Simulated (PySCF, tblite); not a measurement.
**C3H5F3GeSi: geometry, infrared bands and NMR shifts**

Wanted: the infrared bands and NMR shifts of C3H5F3GeSi (`F[C](F)(F)[GeH2][C]#C[SiH3]`), by calculation.

Computed with tblite 0.8.0 and PySCF 2.14.0, with density-fitted response routines of our own, on a single molecule in the gas phase. Atoms are numbered from 0 throughout.

## 1. The starting structure

13 atoms, charge 0, multiplicity 1; geometry from: force field or distance geometry start.

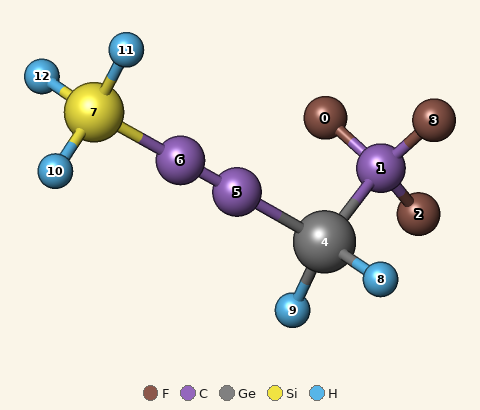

The starting geometry (fluorine brown, carbon purple, germanium grey, silicon yellow, hydrogen blue), atoms numbered.

## 2. Relaxing the molecule with GFN2-xTB

What the job is given:

```
{"job": {"kind": "relax", "xc": "GFN2-xTB", "basis": "xTB"}, "charge": 0, "multiplicity": 1}
F     -2.012900     1.429900     0.906200
C     -2.565200     0.862900    -0.246300
F     -3.840300     0.422000     0.007000
F     -2.565100     1.838100    -1.203900
Ge    -1.531300    -0.714800    -0.727000
C      0.318700    -0.464800    -0.391700
C      1.500400    -0.312800    -0.162500
Si     3.278300    -0.076400     0.220600
H     -1.741900    -1.120000    -2.216400
H     -2.042500    -1.880600     0.157600
H      3.977300    -1.296100    -0.167700
H      3.751400     0.997400    -0.675800
H      3.468700     0.315700     1.620900
```

Launch:

```console
> OMP_NUM_THREADS=1 python probes_run.py task.json out
```

This one command runs all jobs of the session in turn.

The program printed:

```text
step      E/eV     max force
  0    -727.81069    1.979
  1    -727.95213    1.097
  2    -727.97862    3.093
  3    -728.05440    0.671
  4    -728.06389    0.226
  5    -728.06840    0.148
  6    -728.07088    0.201
  7    -728.07446    0.167
  8    -728.07673    0.129
  9    -728.07825    0.088
 10    -728.07904    0.072
 11    -728.07968    0.076
 12    -728.08029    0.087
 13    -728.08092    0.066
 14    -728.08153    0.073
 15    -728.08218    0.067
 16    -728.08293    0.088
 17    -728.08371    0.102
 18    -728.08425    0.067
 19    -728.08455    0.049
 20    -728.08477    0.042
 21    -728.08501    0.053
 22    -728.08522    0.052
 23    -728.08537    0.030
 24    -728.08548    0.032
 25    -728.08562    0.032
 26    -728.08577    0.041
 27    -728.08589    0.032
 28    -728.08596    0.020
 29    -728.08600    0.017
 30    -728.08606    0.019
 31    -728.08613    0.027
 32    -728.08622    0.034
 33    -728.08634    0.038
 34    -728.08654    0.043
 35    -728.08686    0.063
 36    -728.08725    0.065
 37    -728.08756    0.051
 38    -728.08779    0.049
 39    -728.08807    0.050
 40    -728.08855    0.083
 41    -728.08932    0.114
 42    -728.09017    0.102
 43    -728.09081    0.047
 44    -728.09113    0.054
 45    -728.09131    0.052
 46    -728.09155    0.058
 47    -728.09183    0.033
 48    -728.09208    0.016
 49    -728.09216    0.018
 50    -728.09221    0.024
 51    -728.09224    0.018
 52    -728.09229    0.018
 53    -728.09232    0.012
 54    -728.09234    0.014
 55    -728.09236    0.016
 56    -728.09240    0.019
 57    -728.09246    0.023
 58    -728.09252    0.019
 59    -728.09255    0.015
 60    -728.09257    0.012
 61    -728.09259    0.013
 62    -728.09263    0.020
 63    -728.09270    0.026
 64    -728.09280    0.028
 65    -728.09289    0.030
 66    -728.09297    0.027
 67    -728.09304    0.021
 68    -728.09310    0.022
 69    -728.09316    0.021
 70    -728.09322    0.028
 71    -728.09327    0.027
 72    -728.09334    0.023
 73    -728.09344    0.020
 74    -728.09354    0.023
 75    -728.09358    0.025
 76    -728.09363    0.027
 77    -728.09371    0.032
 78    -728.09381    0.022
 79    -728.09393    0.029
 80    -728.09399    0.027
 81    -728.09407    0.025
 82    -728.09416    0.022
 83    -728.09424    0.019
 84    -728.09431    0.019
 85    -728.09436    0.019
 86    -728.09439    0.037
 87    -728.09443    0.016
 88    -728.09448    0.016
 89    -728.09465    0.025
 90    -728.09473    0.025
 91    -728.09483    0.014
 92    -728.09486    0.013
 93    -728.09487    0.012
 94    -728.09489    0.016
 95    -728.09493    0.020
 96    -728.09497    0.017
 97    -728.09498    0.008
```

Relaxation path: (not every step is listed)

```csv
step,energy from step 0 (eV),largest force (eV/Å)
0,0.0000,1.9794
1,-0.1414,1.0970
2,-0.1679,3.0928
3,-0.2437,0.6715
4,-0.2532,0.2261
5,-0.2577,0.1480
6,-0.2602,0.2011
7,-0.2638,0.1673
8,-0.2660,0.1290
16,-0.2722,0.0881
24,-0.2748,0.0316
32,-0.2755,0.0337
40,-0.2779,0.0833
48,-0.2814,0.0161
56,-0.2817,0.0191
64,-0.2821,0.0284
72,-0.2826,0.0226
80,-0.2833,0.0274
88,-0.2838,0.0163
92,-0.2842,0.0129
93,-0.2842,0.0124
94,-0.2842,0.0163
95,-0.2842,0.0205
96,-0.2843,0.0175
97,-0.2843,0.0079
```

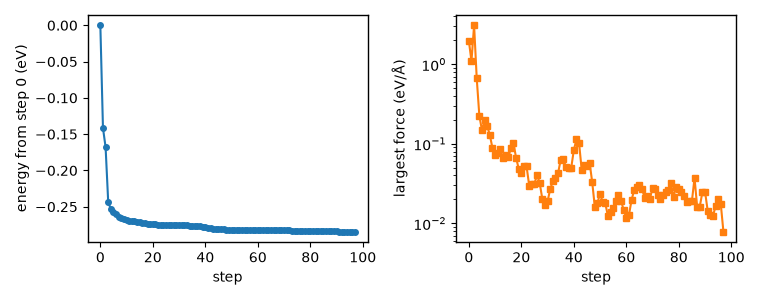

Energy and largest force along the relaxation.

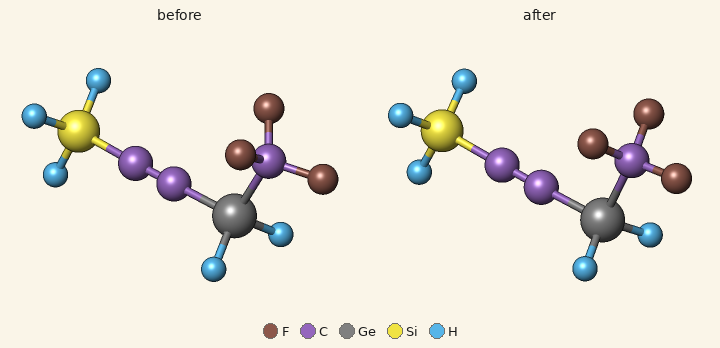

Before and after, at one scale.

Close pairs (by a distance rule), those that changed most:

```csv
bond,before (Å),after (Å),change (Å)
Ge4–H8,1.558,1.497,-0.061
C1–Ge4,1.947,2.005,+0.058
Ge4–H9,1.550,1.497,-0.053
F0–C1,1.398,1.345,-0.053
C1–F2,1.373,1.346,-0.026
C6–Si7,1.834,1.859,+0.025
C1–F3,1.367,1.346,-0.021
Si7–H11,1.477,1.463,-0.014
```

The end geometry stands in the next job.

## 3. Vibrational analysis with GFN2-xTB

What the job is given:

```
{"job": {"kind": "ir", "xc": "GFN2-xTB", "basis": "xTB"}, "charge": 0, "multiplicity": 1}
F     -2.270898     1.195920     1.064077
C     -2.474990     0.832636    -0.215246
F     -3.808833     0.746190    -0.377357
F     -2.066436     1.864223    -0.976391
Ge    -1.540976    -0.878992    -0.682052
C      0.298750    -0.576883    -0.379583
C      1.471565    -0.350894    -0.177315
Si     3.268514     0.004917     0.138009
H     -1.842187    -1.153732    -2.122170
H     -2.102616    -1.933068     0.220487
H      4.004662    -1.222168    -0.171186
H      3.659205     1.100946    -0.748236
H      3.399852     0.371390     1.547986
```

The program printed:

```text
mode    cm-1     km/mol
  1      12.3      0.03
  2      20.9      0.01
  3      36.7      1.66
  4     110.8      2.50
  5     131.2      4.35
  6     162.0      1.41
  7     200.4      1.15
  8     249.3      0.13
  9     278.5     15.69
 10     311.0     38.38
 11     347.0      5.29
 12     425.9     66.93
 13     458.2      6.24
 14     472.3     22.09
 15     532.8     85.81
 16     536.1     71.40
 17     614.1      0.21
 18     640.5     18.64
 19     654.6    383.50
 20     767.9    269.52
 21     771.6    162.20
 22     773.0    168.48
 23     784.9    394.09
 24     805.3    131.06
 25    1021.7    228.82
 26    1026.4    218.66
 27    1106.0    135.08
 28    2004.8    194.73
 29    2058.4    373.70
 30    2222.3      1.96
 31    2266.1    344.18
 32    2276.0    371.75
 33    2281.4    128.45
```

The strongest bands and the atoms that carry them (share of the mass-weighted mode):

```csv
cm⁻¹,km/mol,atoms
655,383.5,"H9 46 %, H8 45 %"
768,269.5,"H12 29 %, H11 28 %, H10 21 %"
785,394.1,"H9 27 %, H8 27 %, C5 16 %, C6 14 %"
1022,228.8,"C1 70 %, F2 19 %"
1026,218.7,"C1 71 %, F0 15 %, F3 14 %"
2058,373.7,"H8 51 %, H9 47 %"
2266,344.2,H10 90 %
2276,371.8,"H12 54 %, H11 41 %"
```

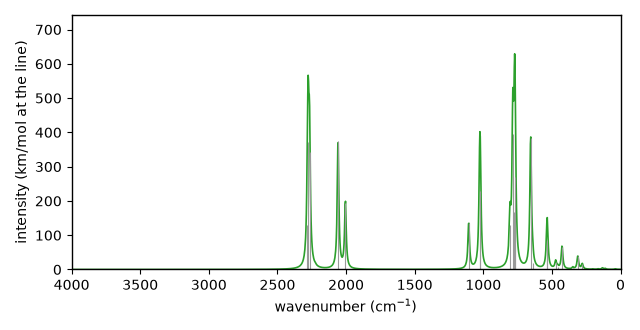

The infrared spectrum from these modes, unscaled. Lines are broadened to a width of 14 cm⁻¹ (Lorentzian).

## 4. NMR shieldings: PBE0/pcSseg-1

The job, as its differences from that of step 3:

```diff
@@ -1,2 +1,2 @@
-{"job": {"kind": "ir", "xc": "GFN2-xTB", "basis": "xTB"}, "charge": 0, "multiplicity": 1}
+{"job": {"kind": "nmr", "xc": "PBE0", "basis": "pcSseg-1"}, "charge": 0, "multiplicity": 1}
 F     -2.270898     1.195920     1.064077
```

Method: GIAO PBE0/pcSseg-1 NMR shielding, non-relativistic, gas phase.

The program printed:

```text
coarse grid: 57632 points
cycle   1  E = -2782.0291138512  dE =  2.734e-01  |g| = 1.234e+00  |ddm| = 3.712e+00
cycle   2  E = -2781.8308787850  dE =  1.982e-01  |g| = 1.636e+00  |ddm| = 1.630e+00
cycle   3  E = -2782.2076920605  dE = -3.768e-01  |g| = 1.943e-01  |ddm| = 1.017e+00
cycle   4  E = -2782.2110121432  dE = -3.320e-03  |g| = 1.301e-01  |ddm| = 1.934e-01
cycle   5  E = -2782.2146133700  dE = -3.601e-03  |g| = 4.282e-02  |ddm| = 1.028e-01
cycle   6  E = -2782.2149835429  dE = -3.702e-04  |g| = 5.014e-03  |ddm| = 2.731e-02
cycle   7  E = -2782.2149876732  dE = -4.130e-06  |g| = 9.358e-04  |ddm| = 4.726e-03
final grid: 120264 points
cycle   8  E = -2782.2150021547  dE =  2.231e-08  |g| = 1.089e-03  |ddm| = 2.073e-03
cycle   9  E = -2782.2150018858  dE =  2.689e-07  |g| = 1.606e-03  |ddm| = 1.937e-03
cycle  10  E = -2782.2150023695  dE = -4.838e-07  |g| = 3.415e-04  |ddm| = 1.134e-03
cycle  11  E = -2782.2150023974  dE = -2.789e-08  |g| = 7.058e-05  |ddm| = 2.699e-04
cycle  12  E = -2782.2150023985  dE = -1.103e-09  |g| = 9.747e-06  |ddm| = 5.295e-05
cycle  13  E = -2782.2150023986  dE = -1.864e-11  |g| = 1.715e-06  |ddm| = 1.030e-05
converged SCF energy = -2782.2150023986

GIAO shielding tensors (ppm)
atom      isotropic    diamagn.    paramagn.     s11        s22        s33       span
  0 F      235.715     476.759    -241.044    139.986    240.240    326.920    186.934
  1 C       47.453     249.002    -201.549     43.123     44.152     55.083     11.959
  2 F      237.868     469.968    -232.099    140.062    244.505    329.039    188.977
  3 F      235.750     475.830    -240.080    140.027    240.152    327.070    187.043
  4 Ge    1539.362    2752.965   -1213.603   1514.738   1528.858   1574.489     59.750
  5 C       77.428     275.273    -197.845    -19.455    -15.104    266.844    286.299
  6 C       69.111     263.092    -193.981    -30.050    -29.323    266.706    296.756
  7 Si     447.004     881.953    -434.949    441.377    443.503    456.133     14.757
  8 H       27.229      26.923       0.307     20.685     22.287     38.717     18.033
  9 H       27.226      27.171       0.055     20.677     22.289     38.711     18.033
 10 H       27.462      28.379      -0.917     23.876     25.921     32.589      8.713
 11 H       27.438      29.126      -1.688     23.836     26.088     32.390      8.554
 12 H       27.433      29.418      -1.985     23.826     26.092     32.383      8.556
```

It took 57 s on 1 thread of Arm Neoverse N1, shared host; peak memory 0.88 GiB.

Shifts follow as δ = σ(reference) − σ, with reference shieldings (ppm) from runs at the same level and on the same kind of geometry: ¹H TMS 31.72, ¹³C TMS 186.9, ²⁹Si TMS 349.2, ¹⁹F CFCl3 170.9, ⁷³Ge GeMe4 1331. The references are single molecules in the gas phase, so shifts against H2O, NH3, PH3, H3PO4 or CFCl3 are not on the usual liquid scales and can be off by tens of ppm. Atoms listed in one row are averaged.

```csv
atoms,environment,σ (ppm),δ (ppm)
C1,CF3 carbon,47.5,139.5
C6,alkyne carbon,69.1,117.8
C5,alkyne carbon,77.4,109.5
"H8, H9",hydrogen on a germanium bonded to 2 C,27.23,4.49
"H10, H11, H12",hydrogen on a silicon bonded to C,27.44,4.27
"F0, F2, F3",fluorine of a CF3 group,236.4,-65.5
Ge4,"germanium bonded to 2 C, 2 H",1539,-208
Si7,"silicon bonded to C, 3 H",447.0,-97.8
```

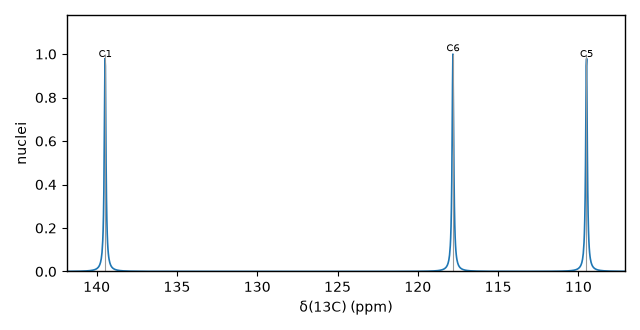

¹³C lines at the computed shifts, without couplings. Lines are broadened to a width of 0.12 ppm (Lorentzian).

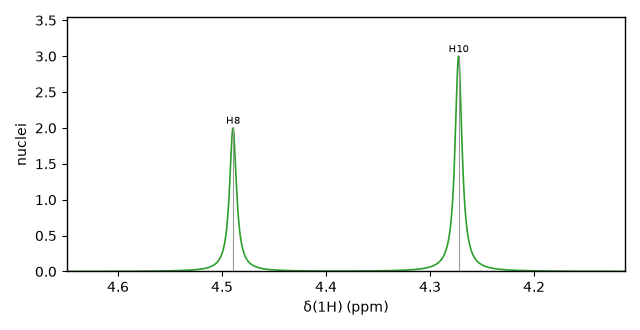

¹H lines at the computed shifts, without couplings. Lines are broadened to a width of 0.01 ppm (Lorentzian).

Charges from the same density, by scheme (e):

```csv
atoms,Mulliken,IAO,Hirshfeld,ESP fit
"F0, F2, F3",-0.27,-0.28,-0.11,-0.14
C1,0.53,0.58,0.17,0.30
Ge4,0.57,0.66,0.36,0.24
C5,-0.25,-0.30,-0.15,-0.13
C6,-0.40,-0.29,-0.14,-0.21
Si7,0.54,0.64,0.35,0.44
```

ESP fit charges:

F0 -0.14; C1 0.30; F2 -0.15; F3 -0.14; Ge4 0.24; C5 -0.13; C6 -0.21; Si7 0.44; H8 0.01; H9 0.01; H10 -0.07; H11 -0.07; H12 -0.07

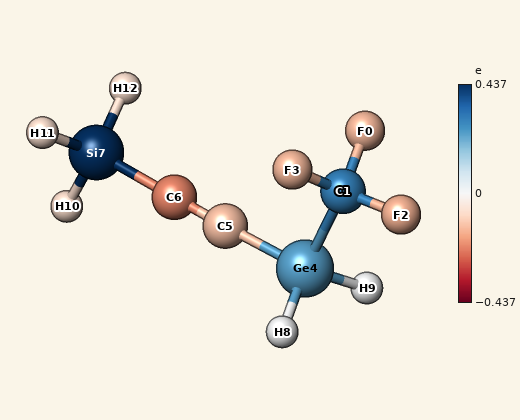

ESP fit charges, as colours on the atoms.

Mayer bond orders: F0–C1 0.96, C1–F2 0.96, C1–F3 0.96, C1–Ge4 0.79, Ge4–C5 0.81, C5–C6 2.69, C6–Si7 0.94.

## 5. What came out

| quantity | value |
| --- | --- |
| strongest single infrared mode (GFN2-xTB) | 785 cm⁻¹, 394 km/mol |
| zero-point energy (GFN2-xTB) | 37.7 kcal/mol |
| ¹³C shifts against TMS (PBE0/pcSseg-1) | 139.5, 117.8, 109.5 ppm |
| ¹H shifts against TMS (PBE0/pcSseg-1, means over atoms taken as alike) | 4.49, 4.27 ppm |
| ¹⁹F shifts against CFCl3 (PBE0/pcSseg-1, means over atoms taken as alike) | -65.5 ppm |
| ⁷³Ge shifts against GeMe4 (PBE0/pcSseg-1) | -208 ppm |
| ²⁹Si shifts against TMS (PBE0/pcSseg-1) | -97.8 ppm |

Relaxing lowered the energy by 0.284 eV in 97 steps; the close pair that moved most is Ge4–H8, from 1.558 to 1.497 Å. No mode is imaginary among the 33: a minimum at this level. The strongest single mode, at 785 cm⁻¹, is carried by H9, H8, C5, C6. Unscaled tight-binding wavenumbers are off by several per cent, some by more. Its intensities can rank the bands wrongly. Spin-orbit coupling is left out, which matters for shieldings and couplings at and beside the heavy atoms.
